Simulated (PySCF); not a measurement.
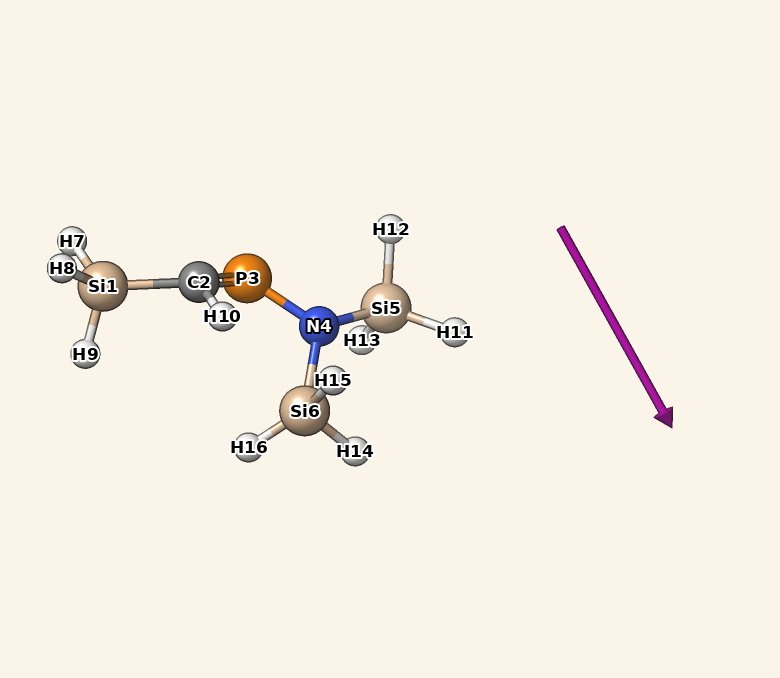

The arrow beside the molecule shows the direction of the dipole moment, from the negative to the positive end (its length means nothing). Geometry: a frame of a GFN2-xTB molecular-dynamics simulation, not a minimum. Method: PBE0/pcSseg-1, gas phase (PySCF 2.14.0).

### Estimate the dipole moment.

2.74 D; it points from the side of H7, H8 to the side of H14 (the outermost atoms at the two ends).

Timing: the PBE0/pcSseg-1 NMR shielding run behind this (16 atoms in its input) took 64 s of wall time on one thread (processor not recorded).
